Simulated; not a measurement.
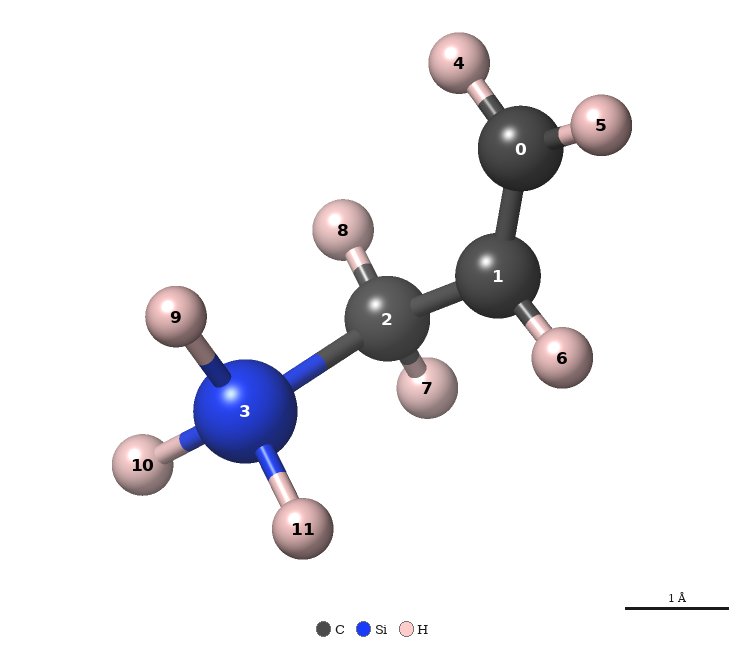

The picture shows the input geometry. Atoms are numbered from 0, in the order of the input.

Input file:

```yaml
crystal:
  periodic: [false, false, false]
  atoms:
    - {symbol: C, position_ang: [-1.368634, 1.322854, 0.738395]}
    - {symbol: C, position_ang: [-0.971674, 0.465085, -0.193170]}
    - {symbol: C, position_ang: [-0.226015, -0.799228, 0.058019]}
    - {symbol: Si, position_ang: [1.584823, -0.638719, -0.446293]}
    - {symbol: H, position_ang: [-1.193895, 1.136513, 1.793724]}
    - {symbol: H, position_ang: [-1.882645, 2.240293, 0.478391]}
    - {symbol: H, position_ang: [-1.168193, 0.700894, -1.237648]}
    - {symbol: H, position_ang: [-0.657190, -1.627932, -0.514279]}
    - {symbol: H, position_ang: [-0.265431, -1.075111, 1.116113]}
    - {symbol: H, position_ang: [2.264951, 0.364371, 0.413726]}
    - {symbol: H, position_ang: [2.280701, -1.947661, -0.309227]}
    - {symbol: H, position_ang: [1.680200, -0.196558, -1.863752]}
basis:
  gaussian: {orbitals: def2-SVP}
hamiltonian: {xc: {name: revPBE}, dispersion: d3bjatm}
md: {timestep: 1 fs, n_steps: 20, ensemble: nvt_nose_hoover, temperature: 300, initial_velocities: maxwell_boltzmann, seed: 656}
```

It was started with:

```sh
dft run in.yaml --threads 4 --pin off --events-out ev --progress --plain --max-ram 10444MiB
```

Result (its end):

```
mean field -11110.62041320 eV, -408.3077691362 hartree, gradient 1.6e-5 eV, S^2 0.000000; 1 other end points of the search recorded, 0 dependent functions left out
the calculation of the forces begins
reference -11110.62045794 eV, -408.3077707803 hartree; 20, 20 occupied and 80, 80 virtual orbitals, 1134 factors
md step    20: t =    20.00 fs  T =   101.6 K  F+E_penalty+E_count = -11111.22776064 eV  E_kin = 0.131345 eV  conserved = -11111.09899568 eV  (30 SCF iters, 3 dispersion substeps)
Total energy: -11111.22780538 eV, -408.3300903869 hartree
Atom 0 at    -1.401071     1.293274     0.725127 Å, force     0.038618    -0.558942     1.278402 eV/Å
Atom 1 at    -0.917804     0.500207    -0.242024 Å, force    -0.261348    -0.232882    -0.009602 eV/Å
Atom 2 at    -0.264333    -0.804064     0.132011 Å, force     1.153226     0.278961    -0.491726 eV/Å
Atom 3 at     1.586346    -0.644098    -0.464335 Å, force     0.251286     0.036792    -0.448725 eV/Å
Atom 4 at    -1.403163     0.948260     1.780588 Å, force     0.169997    -0.194899    -0.165344 eV/Å
Atom 5 at    -1.817802     2.277233     0.683031 Å, force    -0.414211     1.108047    -0.821152 eV/Å
Atom 6 at    -0.916541     0.844444    -1.291420 Å, force    -0.017995    -0.137523    -0.040958 eV/Å
Atom 7 at    -0.662071    -1.761883    -0.234669 Å, force    -0.440053    -0.046386    -0.511705 eV/Å
Atom 8 at    -0.264712    -0.877849     1.224025 Å, force     0.110773    -0.144631     0.489718 eV/Å
Atom 9 at     2.280330     0.361233     0.458140 Å, force    -0.146693    -0.238760    -0.327837 eV/Å
Atom 10 at     2.399749    -1.967027    -0.431850 Å, force    -0.444501     0.541565    -0.009764 eV/Å
Atom 11 at     1.601481    -0.088149    -1.949537 Å, force     0.000898    -0.411342     1.058695 eV/Å
Dipole moment:    -0.108291    -0.050679     0.056216 e Å
```

Self-consistency was reached.

Cost: the run behind this (12 atoms in its input) took 31 s of wall time on 4 threads of Arm Neoverse N1. The host was shared, and the program was a development build.
